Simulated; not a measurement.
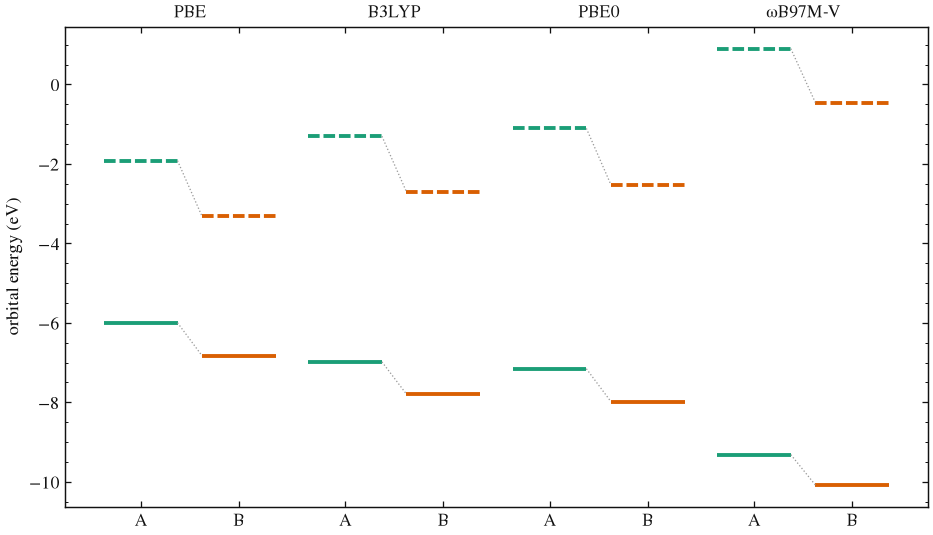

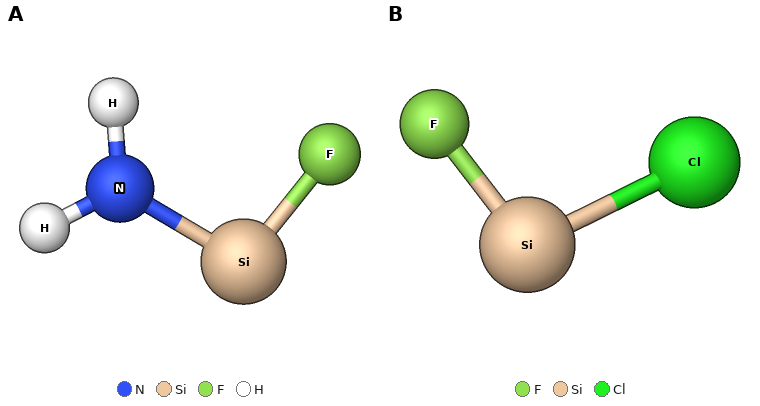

One change: A, SiNH₂F (SMILES N[Si]F), becomes B, SiClF (SMILES F[Si]Cl). NH₂ on Si is replaced by Cl. HOMO (solid) and LUMO (dashed) computed in def2-TZVPP at PBE0-D4/def2-TZVP geometries, both minima by their frequencies, gas phase. Empty levels above zero depend strongly on the basis.

**What does the change do to HOMO and LUMO?**

PBE: the HOMO falls by 0.83 eV, the LUMO falls by 1.40 eV, and the separation goes from 4.08 to 3.51 eV. B3LYP: the HOMO falls by 0.81 eV, the LUMO falls by 1.40 eV, and the separation goes from 5.68 to 5.09 eV. PBE0: the HOMO falls by 0.83 eV, the LUMO falls by 1.42 eV, and the separation goes from 6.05 to 5.46 eV. ωB97M-V: the HOMO falls by 0.76 eV, the LUMO falls by 1.35 eV, and the separation goes from 10.21 to 9.62 eV.

**Do the functionals agree on the effect?**

They agree on the direction for both levels; the HOMO shift lies between −0.83 and −0.76 eV and the LUMO shift between −1.42 and −1.35 eV, while the separations themselves differ by up to 6.1 eV between functionals.
